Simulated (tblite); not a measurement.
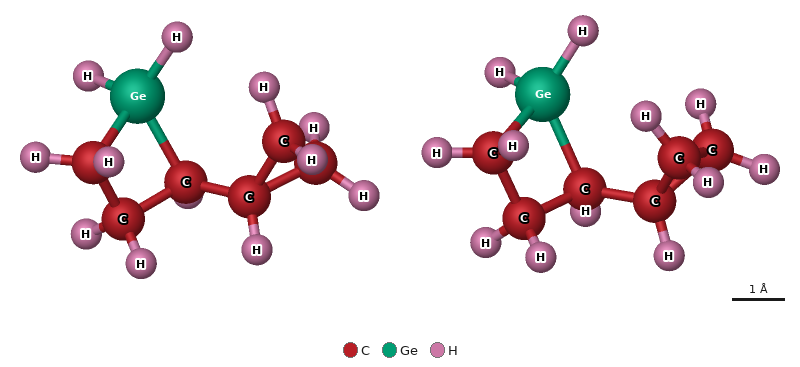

Two geometries of C6H12Ge, drawn at one scale. One is the start of a relaxation, the other its converged end. The picture is a ball-and-stick view, seen face on.

Theory: tblite, GFN2-xTB geometry optimisation, gas phase. 

### Which geometry has the lower energy?

The right one is the relaxed one. After 79 geometry steps the energy has fallen by 67.7 kJ/mol. The largest move after the best rigid fit is that of an H atom, 0.79 Å. Largest moves by element: H 0.79 Å, C 0.35 Å, Ge 0.23 Å. Some distances before and after: C–Ge 1.927 → 2.006 Å, C–H 1.126 → 1.080 Å, C–C 1.508 → 1.541 Å, Ge–H 1.540 → 1.513 Å. Among the angles between lasting bonds that change: Ge–C–H 107.7° → 120.3°, H–Ge–H 116.9° → 106.1°, C–C–H 116.7° → 108.3°. Among other motions, torsion angles change about C–C by about 30°.

The GFN2-xTB geometry optimisation behind this (19 atoms in its input) took 0.87 s on one thread of Arm Neoverse N1, with a peak memory of 0.18 GiB. The host was shared with other jobs, which can slow a run.
